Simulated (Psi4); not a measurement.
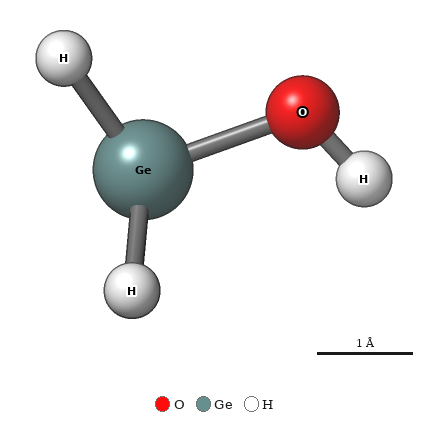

*The structure as given in the input (ball-and-stick view, seen at a tilt). Sticks mark near contacts.*

# Run report: GeH3O, field calculation

The run: field calculation of GeH3O, multiplicity 2. Method and program: HF/DZVP, UHF, in an applied electric field (Psi4 1.11).

The geometry comes from this level: PBE0-D4/def2-TZVP.

The input (geh3o.py):
```python
import psi4

psi4.set_memory('1600 MB')
psi4.set_num_threads(1)
psi4.core.set_output_file('geh3o.out', False)

with open('geh3o.xyz') as f:
    atoms = ''.join(f.readlines()[2:])
geom = psi4.geometry('0 2\n' + atoms + 'symmetry c1\nno_reorient\nno_com')

psi4.set_options({
    'reference': 'uhf',
    'scf_type': 'direct',
    'perturb_h': True,
    'perturb_with': 'dipole',
    'perturb_dipole': [0.01, 0.0, 0.0],
    'ints_tolerance': 1e-07,
})

e = psi4.energy("scf/DZVP")
print(f'total energy {e:.8f} hartree = {e * 27.211386:.5f} eV')
```

File geh3o.xyz:
```
5
GeH3O
O      0.355500    -1.075800     0.460700
Ge    -0.520100     0.416100     0.017700
H      1.097400    -0.907600     1.046500
H     -1.396800    -0.014400    -1.180300
H      0.513900     1.508000    -0.385900
```

Run on 1 thread of AMD EPYC (Zen 3), 64 GiB of memory available, shared host.

Launch command:
```bash
python geh3o.py
```

Log:
```
=> Loading Basis Set <=

    Name: DZVP
    Role: ORBITAL
    Keyword: BASIS

         ---------------------------------------------------------
                                   SCF
                              UHF Reference
                        1 Threads,   1525 MiB Core
         ---------------------------------------------------------

  ==> Geometry <==

    Molecular point group: c1
    Full point group: C1

    Geometry (in Angstrom), charge = 0, multiplicity = 2:

       Center              X                  Y                   Z               Mass
    ------------   -----------------  -----------------  -----------------  -----------------
         O            0.355500000000    -1.075800000000     0.460700000000    15.994914619570
         GE          -0.520100000000     0.416100000000     0.017700000000    73.921177761000
         H            1.097400000000    -0.907600000000     1.046500000000     1.007825032230
         H           -1.396800000000    -0.014400000000    -1.180300000000     1.007825032230
         H            0.513900000000     1.508000000000    -0.385900000000     1.007825032230

  Running in c1 symmetry.

  Rotational constants: A =      1.49334  B =      0.29194  C =      0.26796 [cm^-1]
  Rotational constants: A =  44769.19106  B =   8752.10760  C =   8033.14771 [MHz]
  Nuclear repulsion =  112.827050055655150

  Charge       = 0
  Multiplicity = 2
  Electrons    = 43
  Nalpha       = 22
  Nbeta        = 21

  ==> Algorithm <==

  SCF Algorithm Type is DIRECT.
  DIIS enabled.
  MOM disabled.
  Fractional occupation disabled.
  Guess Type is SAD.
  Energy threshold   = 1.00e-06
  Density threshold  = 1.00e-06
  Integral threshold = 1.00e-07

  ==> Primary Basis <==

  Basis Set: DZVP
    Blend: DZVP
    Number of shells: 23
    Number of basis functions: 47
    Number of Cartesian functions: 50
    Spherical Harmonics?: true
    Max angular momentum: 2

   => Loading Basis Set <=

    Name: (DZVP AUX)
    Role: JKFIT
    Keyword: DF_BASIS_SCF

  Starting with a DF guess...

  ==> Integral Setup <==

  DFHelper Memory: AOs need 0.008 GiB; user supplied 1.118 GiB.
  SCF_SUBTYPE=INCORE selected. In-core MEM_DF algorithm will be used.
  Using in-core AOs.

  ==> MemDFJK: Density-Fitted J/K Matrices <==

    J tasked:                   Yes
    K tasked:                   Yes
    wK tasked:                   No
    Memory [MiB]:              1144
    Algorithm:                 Core
    Schwarz Cutoff:           1E-07
    Mask sparsity (%):       0.4527
    Fitting Condition:        1E-10

   => Auxiliary Basis Set <=

  Basis Set: (DZVP AUX)
    Blend: DGAUSS-DZVP-MIX
    Number of shells: 103
    Number of basis functions: 397
    Number of Cartesian functions: 524
    Spherical Harmonics?: true
    Max angular momentum: 5

  Perturbing V by 0.010000 mu(x).
  Minimum eigenvalue in the overlap matrix is 2.5520425675E-02.
  Reciprocal condition number of the overlap matrix is 6.7794812475E-03.
    Using symmetric orthogonalization.

  ==> Pre-Iterations <==

  SCF Guess: Superposition of Atomic Densities via on-the-fly atomic UHF (no occupation information).

   -------------------------
    Irrep   Nso     Nmo
   -------------------------
     A         47      47
   -------------------------
    Total      47      47
   -------------------------

  ==> Iterations <==

                           Total Energy        Delta E     RMS |[F,P]|

   @DF-UHF iter SAD: -2146.74727207091200   -2.14675e+03   0.00000e+00
   @DF-UHF iter   1: -2150.95494073653435   -4.20767e+00   1.92939e-02 ADIIS/DIIS
   @DF-UHF iter   2: -2151.41664183724561   -4.61701e-01   5.00793e-03 ADIIS/DIIS
   @DF-UHF iter   3: -2151.44015611834766   -2.35143e-02   7.53160e-04 ADIIS/DIIS
   @DF-UHF iter   4: -2151.44208658871412   -1.93047e-03   3.43562e-04 ADIIS/DIIS
   @DF-UHF iter   5: -2151.44241784595533   -3.31257e-04   1.94324e-04 ADIIS/DIIS
   @DF-UHF iter   6: -2151.44254327415729   -1.25428e-04   7.00696e-05 DIIS
   @DF-UHF iter   7: -2151.44257060018981   -2.73260e-05   2.57457e-05 DIIS
   @DF-UHF iter   8: -2151.44257385898800   -3.25880e-06   9.41944e-06 DIIS
   @DF-UHF iter   9: -2151.44257432054292   -4.61555e-07   3.81427e-06 DIIS
   @DF-UHF iter  10: -2151.44257440576621   -8.52233e-08   1.28339e-06 DIIS
   @DF-UHF iter  11: -2151.44257441523450   -9.46829e-09   4.37000e-07 DIIS

  DF guess converged.

  ==> DirectJK: Integral-Direct J/K Matrices <==

    J tasked:                  Yes
    K tasked:                  Yes
    wK tasked:                  No
    Integrals threads:           1
    Screening Type:           CSAM
    Screening Cutoff:        1E-07
    Incremental Fock:           No

   @UHF iter  12: -2151.44268687016302   -2.15144e+03   2.68438e-06 DIIS
   @UHF iter  13: -2151.44268687892691   -8.76389e-09   4.65308e-07 DIIS
  Energy and wave function converged.

  ==> Post-Iterations <==

   @Spin Contamination Metric:   4.019010181E-03
   @S^2 Expected:                7.500000000E-01
   @S^2 Observed:                7.540190102E-01
   @S   Expected:                5.000000000E-01
   @S   Observed:                5.000000000E-01

    Orbital Energies [Eh]
    ---------------------

    Alpha Occupied:

       1A   -405.354403     2A    -52.251771     3A    -46.370970
       4A    -46.368370     5A    -46.368151     6A    -20.536715
       7A     -7.272706     8A     -5.251700     9A     -5.247413
      10A     -5.245705    11A     -1.700217    12A     -1.695056
      13A     -1.693643    14A     -1.691211    15A     -1.690514
      16A     -1.324810    17A     -0.751046    18A     -0.639951
      19A     -0.543490    20A     -0.519171    21A     -0.471772
      22A     -0.326133

    Alpha Virtual:

      23A      0.107950    24A      0.166759    25A      0.191561
      26A      0.248510    27A      0.282429    28A      0.301188
      29A      0.369174    30A      0.419434    31A      0.516298
      32A      0.528667    33A      0.594235    34A      0.651414
      35A      0.712901    36A      0.869380    37A      0.934182
      38A      1.020650    39A      1.166842    40A      1.206618
      41A      1.305620    42A      1.820045    43A      2.052356
      44A      2.129893    45A      2.187152    46A      2.480951
      47A      2.717162

    Beta Occupied:

       1A   -405.351777     2A    -52.249611     3A    -46.367517
       4A    -46.367383     5A    -46.366042     6A    -20.531693
       7A     -7.266192     8A     -5.245847     9A     -5.244148
      10A     -5.238352    11A     -1.697153    12A     -1.691806
      13A     -1.688807    14A     -1.686741    15A     -1.686089
      16A     -1.311827    17A     -0.722424    18A     -0.618910
      19A     -0.511220    20A     -0.499286    21A     -0.451860

    Beta Virtual:

      22A      0.044827    23A      0.121017    24A      0.180631
      25A      0.216560    26A      0.258942    27A      0.311751
      28A      0.331769    29A      0.400140    30A      0.443160
      31A      0.539964    32A      0.567986    33A      0.644337
      34A      0.667982    35A      0.721835    36A      0.886061
      37A      0.943564    38A      1.025129    39A      1.169199
      40A      1.223361    41A      1.320461    42A      1.824261
      43A      2.057285    44A      2.134794    45A      2.196360
      46A      2.488479    47A      2.719916

    Final Occupation by Irrep:
              A
    DOCC [    21 ]
    SOCC [     1 ]
    NA   [    22 ]
    NB   [    21 ]

  @UHF Final Energy: -2151.44268687892691

   => Energetics <=

    Nuclear Repulsion Energy =            112.8270500556551497
    One-Electron Energy =               -3222.4298505861861486
    Two-Electron Energy =                 958.1601136516044335
    Total Energy =                      -2151.4426868789269065

  UHF NO Occupations:
  HONO-2 :   20  A 1.9995884
  HONO-1 :   21  A 1.9986092
  HONO-0 :   22  A 1.0000000
  LUNO+0 :   23  A 0.0013908
  LUNO+1 :   24  A 0.0004116
  LUNO+2 :   25  A 0.0000819
  LUNO+3 :   26  A 0.0000594

Computation Completed

Properties will be evaluated at   0.000000,   0.000000,   0.000000 [a0]

Properties computed using the SCF density matrix

 Multipole Moments:

 ------------------------------------------------------------------------------------
     Multipole            Electronic (a.u.)      Nuclear  (a.u.)        Total (a.u.)
 ------------------------------------------------------------------------------------

 L = 1.  Multiply by 2.5417464519 to convert [e a0] to [Debye]
 Dipole X            :         25.5369840          -25.6713625           -0.1343785
 Dipole Y            :         -9.3228513           10.0057219            0.6828706
 Dipole Z            :         -6.8314942            7.0530248            0.2215307
 Magnitude           :                                                    0.7303736

 ------------------------------------------------------------------------------------

	total time  =          3 seconds =       0.05 minutes
```

Standard output:
```
total energy -2151.44268688 hartree = -58543.73741 eV
```

Summary:

| quantity | value |
| --- | --- |
| outcome | converged |
| total energy | −2151.442687 hartree |
| basis functions | 47 |
| ⟨S²⟩ | 0.754 |
| dipole moment | 1.86 D |
| wall time | 5.1 s |
| peak memory | 0.2 GiB |

Notes:

Settings chosen away from the usual ones: ints_tolerance set to 1e-07. These settings are looser than, or depart from, a standard set-up, so the numbers are not reference values for this system.
